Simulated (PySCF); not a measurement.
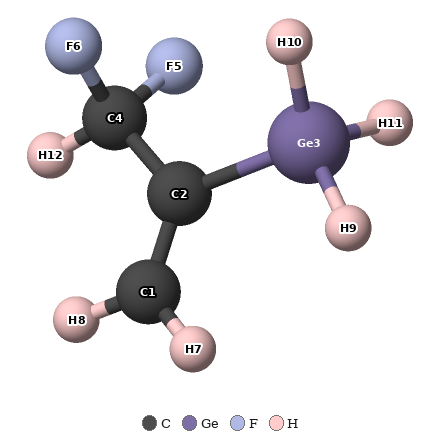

C₃H₆F₂Ge, SMILES C=[C]([GeH3])C(F)F, singlet. Vertical core-electron binding energies by ΔSCF (B3LYP, pcX-2 on the ionised atom, pcseg-1 elsewhere, spin-free X2C; PySCF, at a PBE0-D3(BJ)/def2-SVP geometry (no frequency check)), gas phase, against the vacuum level. One atom of each kind was ionised; within a panel, areas follow the number of like atoms, each panel is scaled alone, Gaussians of 0.6 eV full width. Only the regions named are shown. Lines closer than the width merge in the curve.

> Predict the C 1s and F 1s photoelectron lines.

```
level   atoms  binding energy (eV)
 C 1s      C4                295.7
 C 1s      C1                291.1
 C 1s      C2                290.9
 F 1s  F5, F6                692.8
```

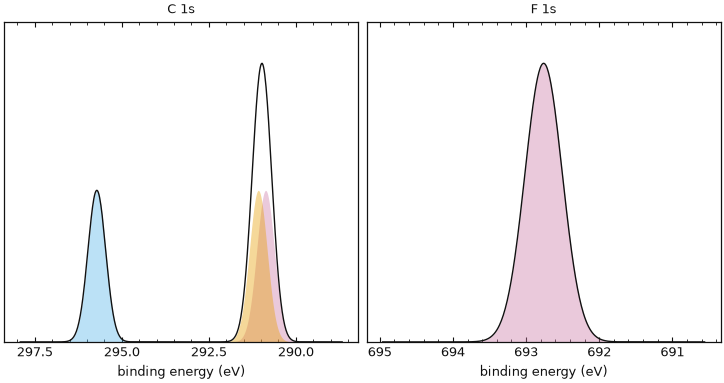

Note: one conformer of a flexible molecule.

Run time: the PySCF run behind this (12 atoms in its input) took 47 s of wall time on one thread of Arm Neoverse V1, with a peak memory of 0.64 GiB. The host was shared, so the time is rough.
